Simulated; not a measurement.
# Calculations on In31MnP32

### Relaxation

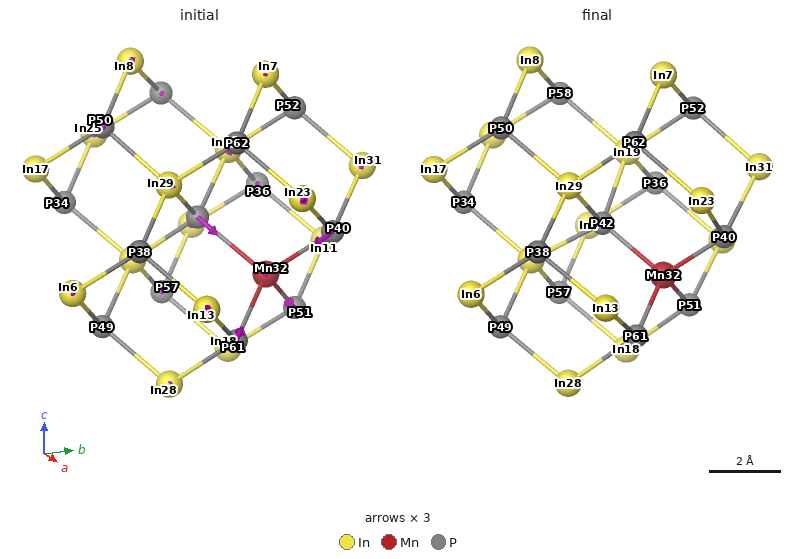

The structure of a defect cell of composition In₃₁MnP₃₂ (cell charge +1) before (left) and after (right) a relaxation, at one scale. The purple arrows give the displacements, 3 times their true length.

The picture is a ball-and-stick view of the atoms within 5.0 Å of the atom that moves most (axes of the cell of the calculation (origin shifted)), seen slightly off an axis.

The atoms of the start lie slightly off their symmetric places, so part of the fall in energy undoes that.

Method: DFT, PBEsol, PAW, plane waves. Set-up: plane-wave cutoff 420 eV; k-point mesh 1 × 1 × 1; mesh shifted by (0.25, 0.25, 0.25); collinear spin; atoms relaxed in a fixed cell; force threshold 0.03 eV/Å; at most 80 steps.

Q: Summarise the run.

A: A P atom moves most: 0.27 Å along [1 1 −1]. Largest moves by element: P 0.27 Å, In 0.10 Å, Mn 0.04 Å. The lattice vectors keep their values. Some distances before and after: Mn–P 2.568 → 2.306 Å, Mn–P 2.524 → 2.305 Å, In–P 2.495 → 2.575 Å, In–P 2.471 → 2.551 Å. Among the angles between lasting bonds that change: In–P–In 109.8° → 104.4°, In–P–In 110.9° → 105.6°, In–P–Mn 109.0° → 114.3°. After 4 geometry steps the energy has fallen by 0.910 eV per cell of the calculation. The largest force component goes from 0.86 to 0.0066 eV/Å.

Limits of the set-up: the cell is charged, on a uniform background, and energies carry no finite-size correction.

### Relaxation

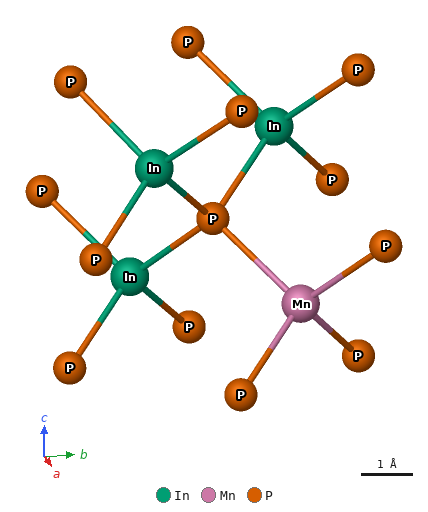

A defect cell of composition In31MnP32, before the relaxation. A ball-and-stick model of the atoms within 4.2 Å of the atom that moves most (axes of the cell of the calculation (origin shifted)), seen slightly off an axis.

The atoms of the start lie slightly off their symmetric places, so part of the fall in energy undoes that.

Theory: DFT, PBEsol, PAW, plane waves.

Set-up: plane-wave cutoff 420 eV; k-point mesh 1 × 1 × 1; mesh shifted by (0.25, 0.25, 0.25); no spin polarisation; atoms relaxed in a fixed cell; force threshold 0.03 eV/Å; at most 80 steps.

```xyz
64
Lattice="11.7560 0.0000 0.0000 0.0000 11.7560 0.0000 0.0000 0.0000 11.7560" Properties=species:S:1:pos:R:3 pbc="T T T"
In    0.0328    0.0091   11.7230
In    0.0156   11.7502    5.8848
In   11.7205    5.8882    0.0064
In    0.0341    5.8876    5.9065
In    5.8879    0.0179   11.7467
In    5.8429   11.7530    5.8841
In    5.8806    5.8716    0.0240
In    2.9412    2.8876   11.7208
In    2.9661    2.9494    5.8773
In    2.9559    8.8579    0.0054
In    2.9329    8.8056    5.8845
In    8.8106    2.9202   11.7434
In    8.8202    2.9313    5.8764
In    8.8223    8.8352   11.7040
In    8.8193    8.7987    5.8635
In    2.9469   11.7475    2.9301
In    2.9199    0.0062    8.8218
In    2.9337    5.8711    2.9789
In    2.9365    5.8833    8.8343
In    8.8348    0.0313    2.9187
In    8.8166   11.7056    8.8048
In    8.7845    5.9025    2.9060
In    8.8227    5.8470    8.8530
In    0.0065    2.9635    2.9472
In    0.0186    2.9150    8.8454
In    0.0244    8.8370    2.9159
In   11.7424    8.7992    8.8140
In    5.8691    2.9389    2.9394
In    5.8749    2.9143    8.8034
In    5.8798    8.8259    2.9590
In    5.8822    8.8225    8.8059
Mn    5.8542    5.8920    5.8880
P     1.4461    1.4700    1.4576
P     1.4784    1.4430    7.3390
P     1.4283    7.3116    1.4692
P     1.4909    7.3299    7.3270
P     7.3549    1.4672    1.4613
P     7.3267    1.4659    7.3435
P     7.3451    7.3685    1.4749
P     7.3463    7.3465    7.3629
P     4.4065    4.4061    1.4345
P     4.3844    4.3772    7.3513
P     4.3877   10.3028    1.4440
P     4.3881   10.3038    7.3706
P    10.2640    4.4057    1.4768
P    10.2772    4.4244    7.3363
P    10.3268   10.2975    1.4720
P    10.3091   10.3079    7.3390
P     4.3947    1.4683    4.4076
P     4.3870    1.4875   10.2873
P     4.4059    7.3298    4.4034
P     4.4203    7.3215   10.2881
P    10.3138    1.4742    4.4478
P    10.3219    1.4579   10.2796
P    10.2855    7.3656    4.4059
P    10.3113    7.3272   10.2691
P     1.4547    4.4303    4.4162
P     1.4527    4.4029   10.2688
P     1.4470   10.3060    4.3827
P     1.4775   10.2811   10.2884
P     7.3327    4.4080    4.4346
P     7.3588    4.4233   10.2659
P     7.3344   10.2736    4.4013
P     7.3437   10.2936   10.3268
```

Predict the outcome.

Over 5 geometry steps the energy falls by 2.013 eV per cell of the calculation. Largest force component: 1.5 eV/Å at the start, 0.0091 eV/Å at the end. The largest moves, 0.36 Å, are those of P40 and P42. P42 goes along [1 1 −1]. Largest moves by element: P 0.36 Å, In 0.13 Å, Mn 0.04 Å. The cell stays as it was. Among the contacts that change: Mn32–P42 2.568 → 2.208 Å, Mn32–P61 2.550 → 2.208 Å, Mn32–P40 2.553 → 2.220 Å, Mn32–P51 2.524 → 2.208 Å. Bond angles that change, for instance: In9–P42–In19 110.9° → 102.9°, In19–P42–Mn32 107.8° → 115.6°, P42–In19–P58 108.3° → 116.1°. Cost: 5.5 s on 1 × NVIDIA GB200 with 8 threads of Arm Neoverse-V2, peak memory 2 GiB.

After the run, drawn alike:

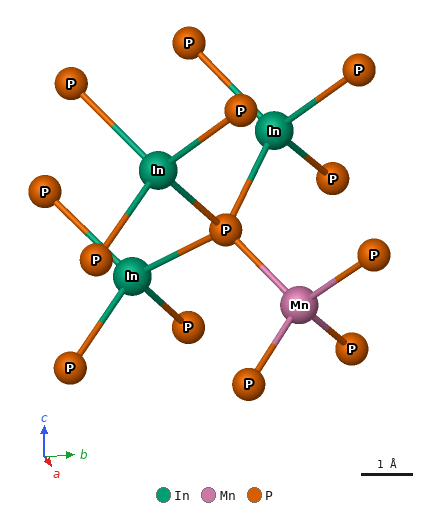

Limits of the set-up: an element that often carries a moment was run without spin polarisation.

### Defect

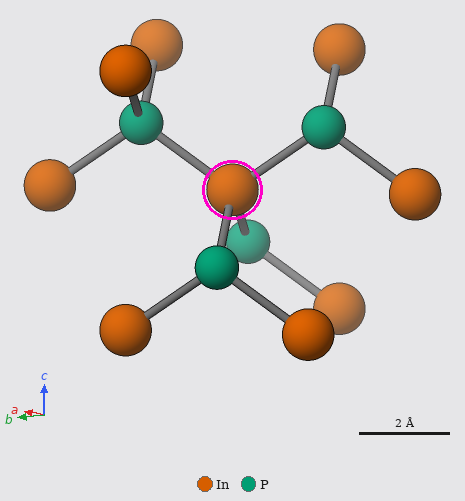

Perfect InP. The picture is a ball-and-stick view of the atoms within 4.6 Å of one point, in a slice 5.0 Å thick across the line of sight, seen from a free direction.

Computed with an electronic-structure code, DFT, PBEsol, PAW, plane waves. Settings: plane-wave cutoff 420 eV; k-point mesh 1 × 1 × 1; mesh shifted by (0.25, 0.25, 0.25); collinear spin. Fermi-Dirac smearing of 0.01 eV. A uniform background neutralises the charged cell. The axes drawn are those of the host's conventional cell.

An indium atom is replaced by manganese at the ringed place, in charge state +1. The supercell has 64 sites, and the atoms are relaxed at the host's cell.

> Predict the relaxed surroundings of the defect.

In the host the In atom has 4 P at 2.55 Å; the Mn atom ends with 4 P at 2.31 Å. Of the host's atoms, a phosphorus atom moves furthest from its site, by 0.25 Å. The cell's net moment is 3.00 μB.

The relaxed defect, seen from the same direction:

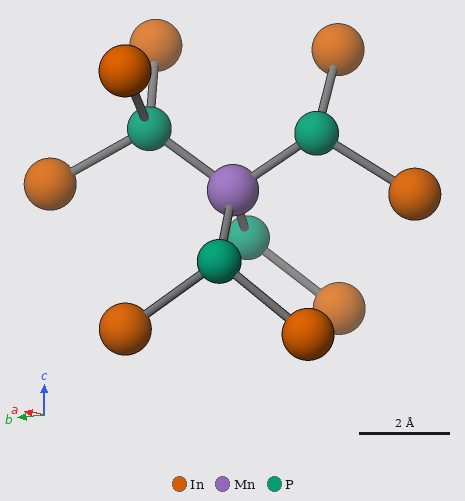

Limits of the set-up: the cell is charged, on a uniform background, and energies carry no finite-size correction.

### Defect

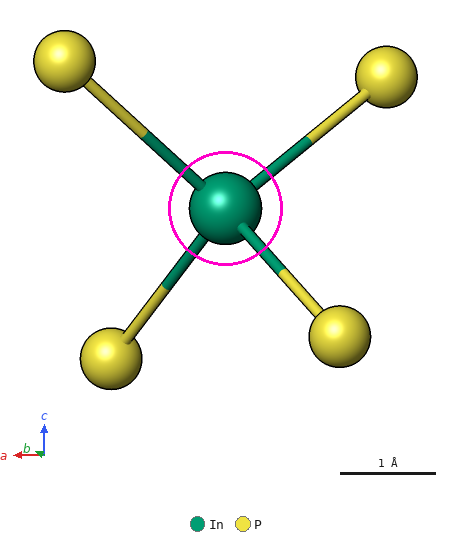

Perfect InP. A ball-and-stick model of the atoms within 3.8 Å of one point, seen from a free direction.

Level of theory: DFT, PBEsol, PAW, plane waves. (plane-wave cutoff 420 eV; k-point mesh 1 × 1 × 1; mesh shifted by (0.25, 0.25, 0.25); no spin polarisation) Fermi-Dirac smearing of 0.01 eV. The axes drawn are those of the host's conventional cell.

An indium atom is replaced by manganese at the ringed place, in charge state 0. The supercell has 64 sites, and the atoms are relaxed at the host's cell.

How do the neighbours respond?

In the host the In atom has 4 P at 2.55 Å; the Mn atom ends with 4 P at 2.21 to 2.22 Å. Of the host's atoms, a phosphorus atom moves furthest from its site, by 0.35 Å.

The relaxed defect, seen from the same direction:

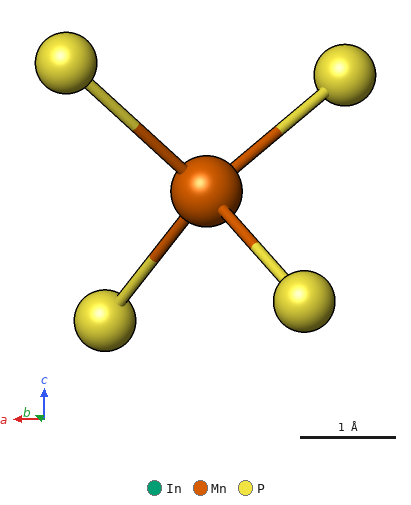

Limits of the set-up: an element that often carries a moment was run without spin polarisation.
